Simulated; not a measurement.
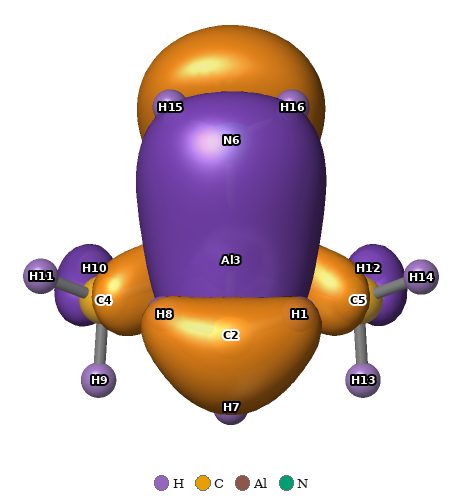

C3H11AlN (doublet). The HOMO (β) at ±0.08 Å⁻³ᐟ² (orange and purple are the two phases), seen from one side.

The reactant side of a reaction path; geometry: PBE0-D4/def2-TZVP.

All numbers below come from an electronic-structure code, UKS PBE0-D4/def2-TZVPP.

Input file:

```
crystal:
  periodic: [false, false, false]
  atoms:
    - {symbol: H, position_ang: [-0.544194, 2.372743, 0.343014]}
    - {symbol: C, position_ang: [-0.096778, 1.620398, 0.980892]}
    - {symbol: Al, position_ang: [-0.075855, -0.307769, -0.189585]}
    - {symbol: C, position_ang: [0.708402, -1.591599, 1.078134]}
    - {symbol: C, position_ang: [0.816017, 0.199541, -1.868169]}
    - {symbol: N, position_ang: [-1.894172, -0.293166, -0.247104]}
    - {symbol: H, position_ang: [0.991057, 1.629805, 1.032463]}
    - {symbol: H, position_ang: [-0.610277, 1.422322, 1.913689]}
    - {symbol: H, position_ang: [1.722498, -1.302927, 1.372092]}
    - {symbol: H, position_ang: [0.779754, -2.587141, 0.626946]}
    - {symbol: H, position_ang: [0.118940, -1.692616, 1.994539]}
    - {symbol: H, position_ang: [0.885780, -0.659117, -2.544625]}
    - {symbol: H, position_ang: [1.838083, 0.550410, -1.693921]}
    - {symbol: H, position_ang: [0.285459, 0.992212, -2.404492]}
    - {symbol: H, position_ang: [-2.488020, -0.605053, 0.507494]}
    - {symbol: H, position_ang: [-2.436593, 0.251858, -0.901367]}
basis:
  gaussian: {orbitals: def2-TZVPP}
magnetization: {spin_polarized: true, initial_magnetization: 1}
hamiltonian: {xc: pbe0, dispersion: d4}
output: {orbitals: {seedname: orbitals}}
```

Launched as:

```sh
dft run in.yaml --threads 4 --pin off --events-out ev --progress --plain --max-ram 41984MiB --backend cuda --devices 0, --max-vram 37GiB
```

> Describe this orbital and give its energy.

It lies mainly on N6 (about 55 %), Al3 (about 15 %) and C2 (about 15 %). Its energy is −7.03 eV.

Cost: the PBE0-D4/def2-TZVPP run behind this (16 atoms in its input) took 2.2 s (wall time) on one NVIDIA H100 GPU, with 4 threads of AMD EPYC 7R13. The host and GPU were shared, so the time is rough. The program was a development build.
